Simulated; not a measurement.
# B: from a guess to a relaxed structure, part 2 of 4

Aim: relax a trial structure of B and see where it ends.

DFT PBE, scalar-relativistic, plane waves, PAW. Earlier steps stand in the parts before.

### Step 3. Coarse relaxation

Input file input.yaml:

```yaml
crystal:
  lattice:
    - [-2.03092344, 2.86876544, 3.49360638]
    - [2.03092344, -2.86876544, 3.49360638]
    - [2.03092344, 2.86876544, -3.49360638]
  atoms:
    - { symbol: B, position: [0.83496973, 0.12932, 0.29435028] }
    - { symbol: B, position: [0.16503027, 0.45938055, 0.29435028] }
    - { symbol: B, position: [0.83496973, 0.54061945, 0.70564972] }
    - { symbol: B, position: [0.16503027, 0.87068, 0.70564972] }
    - { symbol: B, position: [0.22705046, 0.7149997, 0.94205016] }
    - { symbol: B, position: [0.77294954, 0.7149997, 0.48794925] }
    - { symbol: B, position: [0.77294954, 0.2850003, 0.05794984] }
    - { symbol: B, position: [0.22705046, 0.2850003, 0.51205075] }
    - { symbol: B, position: [0.5124953, 0.16104592, 0.35144938] }
    - { symbol: B, position: [0.4875047, 0.83895408, 0.64855062] }
    - { symbol: B, position: [0.80959654, 0.16104592, 0.64855062] }
    - { symbol: B, position: [0.19040346, 0.83895408, 0.35144938] }
basis:
  ecutwfc: 420
kpoints:
  mp_grid: { grid: [6, 6, 6] }
hamiltonian:
  xc: pbe
scf:
  occupations: { method: gaussian, width: 0.1 }
  lower_state_search: "off"
output:
  forces: true
  stress: true
  eigenvalues: true
relax:
  adjacent_minimum: "off"
  f_tol: 0.04
  max_steps: 70
  cell: { stress_tol: 0.4 }
```

On the command line:

```console
$ dft run input.yaml --threads 1 --pin off --max-ram 2560MiB --backend cpu --events-out ev --progress --plain --runs-dir out
```

Standard output:

```text
Warning: RAYON_NUM_THREADS=1 ignored (pool sized by the plan → 1); use --threads N
Engine: dft, aarch64-unknown-linux-gnu
Pseudopotentials: kind: paw
Pseudopotential: B, paw, valence charge 3, recommended cutoff 420 eV (normal), B.paw
Functional definition: PBE
  parameter kappa = 0.804
  parameter beta = 0.06672455060314922
  exchange = pbe_x(kappa = kappa, mu = beta*pi^2/3)
  correlation = pbe_c(beta = beta)
Crystal: 12 atoms, lattice volume = 81.418 Å³
Basis set: ecut = 420 eV, 1605 PW (Γ), exchange–correlation on 72×72×72 points (8 copies of the dense FFT grid, shifted against one another)
Bands: 30, of which v1, the nominal top of the filled ones, is band 18 counted from 1 (17 counted from 0)
Symmetry: 8 space group operations
Space group: Immm (ITA 71), of the structure as read, at distance tolerance 4.3e-5 Å
k-points: 46 of 216
Non-local potential: B, projectors of the file, l = 0: 2, l = 1: 2, l = 2: 1
PAW form: soft (Blöchl's): semilocal exchange-correlation on the pseudo side does not see the compensation charge
PAW one-centre angular grid: B, 110 points (default); XC on 64 Gauss nodes
Initial density: superposition of atomic densities (neutral atoms: chi_scale 0, normalization atom), corrected by the library's trained network
Initial wavefunctions: pseudopotential atomic-orbital guess
Functional: x = pbe(κ = 0.804, μ = 0.2195149727645171), c = pbe(β = 0.06672455060314922)
SCF iter   1: F=—  HF=-1856.137503 eV  |F-HF|=—  |Δ(HF+E_count)|=         —  Δρ=1.28e-2  dr2=1.84e-1  ethr=1.77e-3  ⟨swp⟩=6.1  Hψ=6910  notcnv=0  defer=37
preconditioner: auto → Kerker (q_TF=auto, 2.381 Å⁻¹)  [metal: Δε(μ)=0.015 eV  Ē_g=11.154 eV  σ=0.100 eV  W_gap=0.08  n_scr=16 (ndim 8)  ℏωp=24.7 eV  f_vac=0.000  D(μ)=3.62/eV (n_scr^D=36)]
SCF iter   2: F=—  HF=-1856.099707 eV  |F-HF|=—  |Δ(HF+E_count)|=   3.78e-2  Δρ=6.64e-3  dr2=4.60e-2  ethr=5.11e-4  ⟨swp⟩=1.0  Hψ=1748  notcnv=0  defer=61
SCF iter   3: F=—  HF=-1856.087645 eV  |F-HF|=—  |Δ(HF+E_count)|=   1.21e-2  Δρ=1.09e-3  dr2=1.31e-3  ethr=1.28e-4  ⟨swp⟩=2.7  Hψ=2028  notcnv=0  defer=61
SCF iter   4: F=—  HF=-1856.087429 eV  |F-HF|=—  |Δ(HF+E_count)|=   2.16e-4  Δρ=3.11e-4  dr2=1.47e-4  ethr=3.65e-6  ⟨swp⟩=2.5  Hψ=2008  notcnv=0  defer=61
SCF iter   5: F=—  HF=-1856.087429 eV  |F-HF|=—  |Δ(HF+E_count)|=   1.68e-7  Δρ=1.11e-4  dr2=1.54e-5  ethr=4.08e-7  ⟨swp⟩=2.9  Hψ=1976  notcnv=0  defer=61
SCF iter   6: F=—  HF=-1856.087442 eV  |F-HF|=—  |Δ(HF+E_count)|=   1.25e-5  Δρ=2.84e-5  dr2=1.07e-6  ethr=4.29e-8  ⟨swp⟩=2.7  Hψ=2033  notcnv=0  defer=61
SCF iter   7: F=-1856.087442 eV  HF=-1856.087442 eV  |F-HF|=1.40e-9  |Δ(HF+E_count)|=   2.43e-7  Δρ=7.35e-6  dr2=5.31e-8  ethr=2.78e-10  ⟨swp⟩=10.7  Hψ=6684  notcnv=0
SCF 1 converged in 7 iterations: F = -1856.087442 eV  dr2 = 5.31e-8
relax step   1: F+E_penalty+E_count = -1856.08744187 eV  Δ(F+E_penalty+E_count) = +0.000e0 eV  max|allowed force component| = 2.549e0 eV/Å  Δτ_max = 0.0000 Å  P = +27.753 GPa  Ω = 81.418 Å³  (7 SCF iters, dr2 threshold 1.00e-7 eV, accepted)
Crystal: 12 atoms, lattice volume = 85.459 Å³
Basis set: ecut = 420 eV, 1681 PW (Γ), exchange–correlation on 72×72×72 points (8 copies of the dense FFT grid, shifted against one another)
Initial density: handed on by an earlier stage of this run
Initial wavefunctions: those handed on with the density
iter 1 solved again at ethr=8.98e-4 eV; its pass at ethr=3.10e-3 eV (dr2=3.23e-1 eV) is discarded
SCF iter   1: F=—  HF=-1857.938535 eV  |F-HF|=—  |Δ(HF+E_count)|=         —  Δρ=1.66e-2  dr2=3.23e-1  ethr=8.98e-4  ⟨swp⟩=1.9  Hψ=8186  notcnv=0
preconditioner: auto → Kerker (q_TF=auto, 2.362 Å⁻¹)  [metal: Δε(μ)=0.024 eV  Ē_g=10.878 eV  σ=0.100 eV  W_gap=0.14  n_scr=16 (ndim 8)  ℏωp=24.1 eV  f_vac=0.000  D(μ)=3.27/eV (n_scr^D=24)]
SCF iter   2: F=—  HF=-1857.869203 eV  |F-HF|=—  |Δ(HF+E_count)|=   6.93e-2  Δρ=8.62e-3  dr2=7.79e-2  ethr=8.98e-4  ⟨swp⟩=2.0  Hψ=1763  notcnv=0
SCF iter   3: F=—  HF=-1857.847251 eV  |F-HF|=—  |Δ(HF+E_count)|=   2.20e-2  Δρ=1.52e-3  dr2=2.62e-3  ethr=2.16e-4  ⟨swp⟩=2.7  Hψ=2219  notcnv=0
SCF iter   4: F=—  HF=-1857.846935 eV  |F-HF|=—  |Δ(HF+E_count)|=   3.16e-4  Δρ=3.76e-4  dr2=1.58e-4  ethr=7.29e-6  ⟨swp⟩=2.6  Hψ=2230  notcnv=0
SCF iter   5: F=—  HF=-1857.846988 eV  |F-HF|=—  |Δ(HF+E_count)|=   5.28e-5  Δρ=1.01e-4  dr2=1.44e-5  ethr=4.39e-7  ⟨swp⟩=2.7  Hψ=2207  notcnv=0
SCF iter   6: F=—  HF=-1857.846991 eV  |F-HF|=—  |Δ(HF+E_count)|=   2.50e-6  Δρ=2.98e-5  dr2=1.36e-6  ethr=4.01e-8  ⟨swp⟩=2.6  Hψ=1949  notcnv=0
SCF iter   7: F=-1857.846991 eV  HF=-1857.846991 eV  |F-HF|=8.55e-9  |Δ(HF+E_count)|=   1.88e-7  Δρ=7.05e-6  dr2=4.25e-8  ethr=3.33e-9  ⟨swp⟩=6.2  Hψ=5934  notcnv=0
SCF 2 converged in 7 iterations: F = -1857.846991 eV  dr2 = 4.25e-8
relax step   2: F+E_penalty+E_count = -1857.84699076 eV  Δ(F+E_penalty+E_count) = -1.760e0 eV  max|allowed force component| = 2.481e0 eV/Å  Δτ_max = 0.0799 Å  P = +11.574 GPa  Ω = 85.459 Å³  energy of the carried Pulay correction = -1.029e-2 eV  (7 SCF iters, dr2 threshold 1.20e-6 eV, accepted)
Crystal: 12 atoms, lattice volume = 89.382 Å³
Basis set: ecut = 420 eV, 1749 PW (Γ), exchange–correlation on 72×72×72 points (8 copies of the dense FFT grid, shifted against one another)
iter 1 solved again at ethr=1.60e-3 eV; its pass at ethr=3.10e-3 eV (dr2=5.76e-1 eV) is discarded
SCF iter   1: F=—  HF=-1860.224232 eV  |F-HF|=—  |Δ(HF+E_count)|=         —  Δρ=2.26e-2  dr2=5.79e-1  ethr=1.60e-3  ⟨swp⟩=1.7  Hψ=8036  notcnv=0
preconditioner: auto → Kerker (q_TF=auto, 2.345 Å⁻¹)  [metal: Δε(μ)=0.026 eV  Ē_g=10.772 eV  σ=0.100 eV  W_gap=0.15  n_scr=16 (ndim 8)  ℏωp=23.6 eV  f_vac=0.000  D(μ)=3.26/eV (n_scr^D=24)]
SCF iter   2: F=—  HF=-1860.097643 eV  |F-HF|=—  |Δ(HF+E_count)|=   1.27e-1  Δρ=1.21e-2  dr2=1.47e-1  ethr=1.60e-3  ⟨swp⟩=2.0  Hψ=1852  notcnv=0
SCF iter   3: F=—  HF=-1860.054235 eV  |F-HF|=—  |Δ(HF+E_count)|=   4.34e-2  Δρ=1.75e-3  dr2=3.15e-3  ethr=4.09e-4  ⟨swp⟩=2.9  Hψ=2689  notcnv=0
SCF iter   4: F=—  HF=-1860.053822 eV  |F-HF|=—  |Δ(HF+E_count)|=   4.13e-4  Δρ=4.37e-4  dr2=1.99e-4  ethr=8.76e-6  ⟨swp⟩=2.6  Hψ=2230  notcnv=0
SCF iter   5: F=—  HF=-1860.053876 eV  |F-HF|=—  |Δ(HF+E_count)|=   5.40e-5  Δρ=1.04e-4  dr2=1.32e-5  ethr=5.52e-7  ⟨swp⟩=2.3  Hψ=2103  notcnv=0
SCF iter   6: F=-1860.053879 eV  HF=-1860.053879 eV  |F-HF|=6.05e-8  |Δ(HF+E_count)|=   3.22e-6  Δρ=2.57e-5  dr2=9.08e-7  ethr=3.33e-9  ⟨swp⟩=7.3  Hψ=6732  notcnv=0
SCF 3 converged in 6 iterations: F = -1860.053879 eV  dr2 = 9.08e-7
relax step   3: F+E_penalty+E_count = -1860.05387942 eV  Δ(F+E_penalty+E_count) = -2.207e0 eV  max|allowed force component| = 1.836e0 eV/Å  Δτ_max = 0.1430 Å  P = -4.271 GPa  Ω = 89.382 Å³  energy of the carried Pulay correction = -1.982e-2 eV  (6 SCF iters, dr2 threshold 1.20e-6 eV, accepted)
[... from here on, the SCF cycles and remarks between the steps are left out ...]
relax step   4: F+E_penalty+E_count = -1861.55915684 eV  Δ(F+E_penalty+E_count) = -1.505e0 eV  max|allowed force component| = 8.555e-1 eV/Å  Δτ_max = 0.2000 Å  P = -5.417 GPa  Ω = 87.338 Å³  energy of the carried Pulay correction = -1.491e-2 eV  (7 SCF iters, dr2 threshold 1.20e-6 eV, accepted)
relax step   5: F+E_penalty+E_count = -1862.96647036 eV  Δ(F+E_penalty+E_count) = -1.407e0 eV  max|allowed force component| = 1.933e0 eV/Å  Δτ_max = 0.1789 Å  P = -1.844 GPa  Ω = 85.028 Å³  energy of the carried Pulay correction = -9.221e-3 eV  (7 SCF iters, dr2 threshold 1.20e-6 eV, accepted)
relax step   6: F+E_penalty+E_count = -1863.36544159 eV  Δ(F+E_penalty+E_count) = -3.990e-1 eV  max|allowed force component| = 1.787e0 eV/Å  Δτ_max = 0.1949 Å  P = +12.985 GPa  Ω = 81.792 Å³  energy of the carried Pulay correction = -9.742e-4 eV  (7 SCF iters, dr2 threshold 1.20e-6 eV, accepted)
relax step   7: F+E_penalty+E_count = -1864.64622776 eV  Δ(F+E_penalty+E_count) = -1.281e0 eV  max|allowed force component| = 9.321e-1 eV/Å  Δτ_max = 0.1057 Å  P = +1.374 GPa  Ω = 81.582 Å³  energy of the carried Pulay correction = -4.261e-4 eV  (6 SCF iters, dr2 threshold 1.20e-6 eV, accepted)
relax step   8: F+E_penalty+E_count = -1865.11554250 eV  Δ(F+E_penalty+E_count) = -4.693e-1 eV  max|allowed force component| = 4.299e-1 eV/Å  Δτ_max = 0.0760 Å  P = +1.165 GPa  Ω = 80.642 Å³  energy of the carried Pulay correction = +2.036e-3 eV  (6 SCF iters, dr2 threshold 1.20e-6 eV, accepted)
relax step   9: F+E_penalty+E_count = -1865.12066285 eV  Δ(F+E_penalty+E_count) = -5.120e-3 eV  max|allowed force component| = 4.876e-1 eV/Å  Δτ_max = 0.0677 Å  P = +0.324 GPa  Ω = 82.749 Å³  energy of the carried Pulay correction = -3.446e-3 eV  (5 SCF iters, dr2 threshold 1.20e-6 eV, accepted)
relax step  10: F+E_penalty+E_count = -1865.17360211 eV  Δ(F+E_penalty+E_count) = -5.294e-2 eV  max|allowed force component| = 3.219e-1 eV/Å  Δτ_max = 0.0498 Å  P = +1.465 GPa  Ω = 81.817 Å³  energy of the carried Pulay correction = -1.039e-3 eV  (5 SCF iters, dr2 threshold 1.20e-6 eV, accepted)
relax step  11: F+E_penalty+E_count = -1865.19302049 eV  Δ(F+E_penalty+E_count) = -1.942e-2 eV  max|allowed force component| = 2.261e-1 eV/Å  Δτ_max = 0.0330 Å  P = -0.690 GPa  Ω = 83.730 Å³  energy of the carried Pulay correction = -5.951e-3 eV  (5 SCF iters, dr2 threshold 1.20e-6 eV, accepted)
relax step  12: F+E_penalty+E_count = -1865.20284277 eV  Δ(F+E_penalty+E_count) = -9.822e-3 eV  max|allowed force component| = 4.553e-2 eV/Å  Δτ_max = 0.0090 Å  P = +0.320 GPa  Ω = 83.379 Å³  energy of the carried Pulay correction = -5.059e-3 eV  (5 SCF iters, dr2 threshold 1.20e-6 eV, accepted)
relax step  13: F+E_penalty+E_count = -1865.20320017 eV  Δ(F+E_penalty+E_count) = -3.574e-4 eV  max|allowed force component| = 5.102e-3 eV/Å  Δτ_max = 0.0018 Å  P = +0.114 GPa  Ω = 83.397 Å³  energy of the carried Pulay correction = -5.104e-3 eV  (3 SCF iters, dr2 threshold 4.91e-7 eV, accepted)
relax step  14: F+E_penalty+E_count = -1865.26676058 eV  Δ(F+E_penalty+E_count) = -6.356e-2 eV  max|allowed force component| = 1.296e-2 eV/Å  Δτ_max = 0.0000 Å  P = +0.760 GPa  Ω = 83.397 Å³  stress off target by 1.71e0 GPa  SCF on the basis re-selected at this cell (its energy is not comparable with the rows above)  (5 SCF iters)
relax step  15: F+E_penalty+E_count = -1865.26781233 eV  Δ(F+E_penalty+E_count) = -1.052e-3 eV  max|allowed force component| = 1.294e-2 eV/Å  Δτ_max = 0.0069 Å  P = +0.181 GPa  Ω = 83.797 Å³  energy of the carried Pulay correction = -1.047e-3 eV  (4 SCF iters, dr2 threshold 1.20e-6 eV, accepted)
relax step  16: F+E_penalty+E_count = -1865.26769892 eV  Δ(F+E_penalty+E_count) = +1.134e-4 eV  max|allowed force component| = 2.171e-2 eV/Å  Δτ_max = 0.0064 Å  P = -0.101 GPa  Ω = 84.153 Å³  energy of the carried Pulay correction = -1.930e-3 eV  (4 SCF iters, dr2 threshold 1.20e-6 eV, accepted)
iter 1 solved again at ethr=3.69e-7 eV; its pass at ethr=3.10e-3 eV (dr2=1.33e-4 eV) is discarded
SCF iter   1: F=—  HF=-1865.269790 eV  |F-HF|=—  |Δ(HF+E_count)|=         —  Δρ=4.66e-5  dr2=6.35e-7  ethr=3.69e-7  ⟨swp⟩=3.0  Hψ=10491  notcnv=0
preconditioner: auto → Kerker (q_TF=auto, 2.368 Å⁻¹)  [metal: Δε(μ)=0.013 eV  Ē_g=11.877 eV  σ=0.100 eV  W_gap=0.08  n_scr=14 (ndim 8)  ℏωp=24.3 eV  f_vac=0.000  D(μ)=2.75/eV (n_scr^D=14)]
SCF iter   2: F=—  HF=-1865.269790 eV  |F-HF|=—  |Δ(HF+E_count)|=   8.08e-7  Δρ=2.64e-5  dr2=3.09e-7  ethr=1.76e-9  ⟨swp⟩=1.9  Hψ=1804  notcnv=0
SCF iter   3: F=—  HF=-1865.269790 eV  |F-HF|=—  |Δ(HF+E_count)|=   3.21e-7  Δρ=5.17e-6  dr2=1.84e-8  ethr=8.59e-10  ⟨swp⟩=2.8  Hψ=2242  notcnv=0
SCF iter   4: F=-1865.269790 eV  HF=-1865.269790 eV  |F-HF|=1.08e-10  |Δ(HF+E_count)|=   1.16e-8  Δρ=6.23e-7  dr2=1.75e-10  ethr=2.13e-11  ⟨swp⟩=5.6  Hψ=4753  notcnv=0
SCF 17 converged in 4 iterations: F = -1865.269790 eV  dr2 = 1.75e-10
relax step  17: F+E_penalty+E_count = -1865.26978989 eV  Δ(F+E_penalty+E_count) = -2.091e-3 eV  max|allowed force component| = 2.155e-2 eV/Å  Δτ_max = 0.0000 Å  P = -0.097 GPa  Ω = 84.153 Å³  stress off target by 1.56e-1 GPa  SCF on the basis re-selected at this cell (its energy is not comparable with the rows above)  (4 SCF iters)
basis re-selected at this cell: Δ(F+E_penalty+E_count) = -2.091e-3 eV, ΔP = +0.004 GPa vs the last step (what re-selecting the basis moved, of the pressure what is left beyond the Pulay correction that the steps carried, after the strain that the cell walked since its last selection, with what the two solves' SCF thresholds leave and, on support functions, any second-order correction that the steps lacked; it is no measure of the basis error at this ecutwfc). This SCF's stress stands 1.56e-1 GPa from its target on what of the cell is left free (relax.cell.stress_tol is 4.00e-1 GPa) and its largest allowed force component is 2.16e-2 eV/Å (relax.f_tol is 4.00e-2 eV/Å): within both
SCF converged after 4 iterations
Free energy (F): -1865.269790 eV
Harris-Foulkes:  -1865.269790 eV  (|F-HF|=1.08e-10)
Internal energy: -1865.256041 eV  (E = F + TS)
E sigma→0 (E₀):  -1865.262915 eV
Entropy (-TS):   -0.013749 eV (-1.146 meV/atom)
Fermi energy:    10.727390 eV
--- Per-component energies (eV) ---
  E_band       = 117.136141
  E_kinetic    = 592.741279
  E_local      = -292.168577  (includes V_loc(G=0)·N_el)
  E_nonlocal   = 136.106155
  E_hartree    = 86.049185
  E_xc         = -387.177098
  E_vxc        = -459.961027  (∫ρ·V_xc dr)
  E_paw        = -942.812868  (= ΣΔE_a)
  E_vpaw       = -31.680019  (= ΣTr[D̂ρ^β])
  E_aug_tail   = -0.000033  (compensation charges beyond the density's cutoff)
  E_ewald      = -1057.994085
  E_smearing   = -0.013749  (= −TS)
  E_closure    = 0.000000  (closes the sum)
  Σ components = -1865.269790   (vs F -1865.269790, Δ=0.00e0)
--- Forces (eV/Å), atoms counted from 1 ---
  atom   1  B     -0.00184960     0.00000000    -0.00006515
  atom   2  B     -0.00184960     0.00000000     0.00006515
  atom   3  B      0.00184960     0.00000000    -0.00006515
  atom   4  B      0.00184960    -0.00000000     0.00006515
  atom   5  B      0.01555971     0.02155078    -0.00000000
  atom   6  B      0.01555971    -0.02155078     0.00000000
  atom   7  B     -0.01555971    -0.02155078     0.00000000
  atom   8  B     -0.01555971     0.02155078    -0.00000000
  atom   9  B      0.00000000     0.00617418     0.01682622
  atom  10  B     -0.00000000    -0.00617418    -0.01682622
  atom  11  B     -0.00000000    -0.00617418     0.01682622
  atom  12  B      0.00000000     0.00617418    -0.01682622
  max |Σ_I F_I| component: 1.04e-17 eV/Å
--- Stress (GPa, compression-positive) ---
        0.017160      -0.000000      -0.000000
       -0.000000      -0.150875       0.000000
       -0.000000       0.000000      -0.156194
  P = ⅓ Tr σ = -0.0966 GPa (-0.966 kbar)
--- Band table (eV; the first three rows and the last of 46) ---
  k-point 0: bands = ["-6.7010", "-0.6647", "-0.5162", "-0.1280", "-0.1003", "0.8946", "0.9085", "2.0607", "2.0717", "2.6696", "3.3083", "4.1813", "5.8091", "6.2295", "7.1867", "9.0842", "9.3382", "11.5422", "11.7613", "12.9390", "13.1089", "14.5833", "14.9101", "15.6071", "16.4474", "16.7870", "16.9320", "17.4435", "17.9308", "18.9137"]
  k-point 1: bands = ["-6.4676", "-1.5486", "-1.3025", "-1.0453", "0.5213", "1.2860", "1.9217", "1.9427", "2.2264", "2.7934", "4.0034", "4.8714", "6.0611", "6.4847", "7.7478", "8.1517", "8.2683", "11.2871", "11.9780", "12.2593", "13.7834", "14.1118", "15.4025", "15.4847", "16.0496", "16.0745", "17.0103", "17.2102", "18.4630", "19.1189"]
  k-point 2: bands = ["-5.8218", "-2.8356", "-2.1597", "-1.5402", "-0.2420", "0.8268", "2.9351", "3.0852", "3.3223", "3.9795", "5.5888", "5.8856", "6.2100", "6.6766", "7.0887", "7.2557", "7.6281", "10.3676", "11.2185", "11.8770", "13.9234", "14.1959", "14.7042", "14.7749", "15.8231", "15.9931", "16.5620", "16.8185", "17.7694", "18.3223"]
  k-point 45: bands = ["-5.6395", "-3.6255", "-1.7713", "-1.1188", "-1.1090", "0.2084", "3.8847", "4.7232", "5.0470", "5.1943", "5.4519", "5.6620", "5.6707", "5.9030", "6.8195", "7.6025", "7.8416", "8.8779", "9.5480", "10.7182", "11.3038", "11.5632", "15.0047", "15.8767", "15.9706", "16.8094", "17.1044", "17.5687", "18.2707", "18.8565"]
--- Relaxed structure (15 steps of the walk, 15 accepted, 2 SCFs on fresh bases) ---
  F+E_penalty+E_count = -1865.26978989 eV   max|allowed force component| = 2.155e-2 eV/Å   (the final SCF, on the basis selected at the relaxed cell)
  cell:  # Å, volume = 84.1533 Å³
    - [-2.2951580618390612, 2.4520864096136417, 3.738202826235813]
    - [2.2951580618390612, -2.4520864096136417, 3.738202826235813]
    - [2.2951580618390612, 2.4520864096136417, -3.738202826235813]
  atoms:
    - { symbol: B, position: [0.8098138280196856, -0.0057527115822829655, 0.1844334603980317] }
    - { symbol: B, position: [0.1901861719803145, 0.37461963237834606, 0.18443346039803152] }
    - { symbol: B, position: [0.8098138280196855, 0.6253803676216538, 0.8155665396019685] }
    - { symbol: B, position: [0.19018617198031446, 1.0057527115822829, 0.8155665396019681] }
    - { symbol: B, position: [0.17849524015548301, 0.6859042184427456, 0.8643994585982284] }
    - { symbol: B, position: [0.8215047598445172, 0.6859042184427455, 0.5074089782872627] }
    - { symbol: B, position: [0.8215047598445171, 0.3140957815572545, 0.1356005414017716] }
    - { symbol: B, position: [0.178495240155483, 0.3140957815572545, 0.4925910217127374] }
    - { symbol: B, position: [0.43047618825006984, 0.12027928584953873, 0.31019690240053116] }
    - { symbol: B, position: [0.5695238117499302, 0.8797207141504613, 0.6898030975994688] }
    - { symbol: B, position: [0.8100823834490077, 0.12027928584953865, 0.689803097599469] }
    - { symbol: B, position: [0.18991761655099246, 0.8797207141504613, 0.3101969024005311] }
```

Wall time 1.9 min (1 thread of Arm Neoverse V2, shared host); peak memory 0.39 GiB.

Relaxation path:

```csv
step,E - E(step 1) (eV/cell),largest force component (eV/Å),pressure (GPa),volume (Å³)
1,0.0000,2.5494,27.75,81.42
2,-1.7595,2.4810,11.57,85.46
3,-3.9664,1.8362,-4.27,89.38
4,-5.4717,0.8555,-5.42,87.34
5,-6.8790,1.9332,-1.84,85.03
6,-7.2780,1.7870,12.98,81.79
7,-8.5588,0.9321,1.37,81.58
8,-9.0281,0.4299,1.16,80.64
9,-9.0332,0.4876,0.32,82.75
10,-9.0862,0.3219,1.47,81.82
11,-9.1056,0.2261,-0.69,83.73
12,-9.1154,0.0455,0.32,83.38
13,-9.1158,0.0051,0.11,83.40
14,-9.1793,0.0130,0.76,83.40
15,-9.1804,0.0129,0.18,83.80
16,-9.1803,0.0217,-0.10,84.15
17,-9.1823,0.0216,-0.10,84.15
```

Step 1 is the start. Steps 14, 17 each repeat the geometry before them on a plane-wave basis chosen anew, so the energy can jump there without any move.

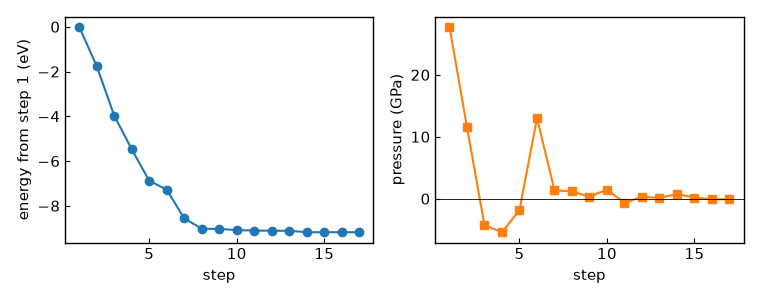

Energy and pressure along the relaxation.

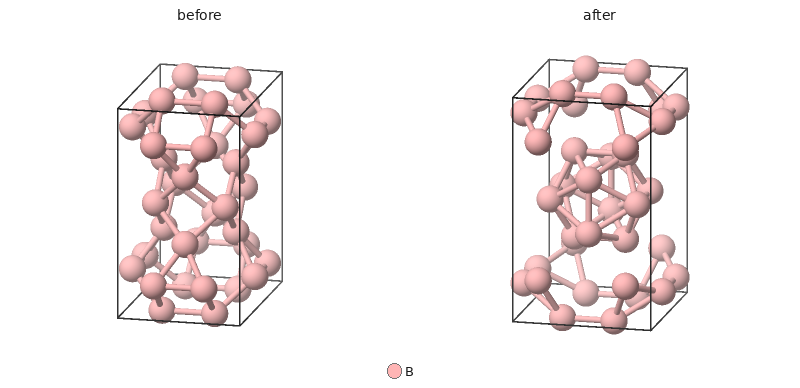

Before and after, at one scale.

Lengths and angles in the start's conventional setting:

|  | before | after | change |
| --- | --- | --- | --- |
| a (Å) | 4.062 | 4.590 | +13.0 % |
| b (Å) | 5.738 | 4.904 | -14.5 % |
| c (Å) | 6.987 | 7.476 | +7.0 % |
| volume (Å³/atom) | 6.78 | 7.01 | +3.4 % |
| shortest distance (Å) | 1.671 | 1.693 | +1.4 % |
| space group (0.01 Å) | Immm | Immm | same |

The run keeps the 8 symmetry operations of the start, so it could not have lowered the symmetry.

[end of part 2 of 4]
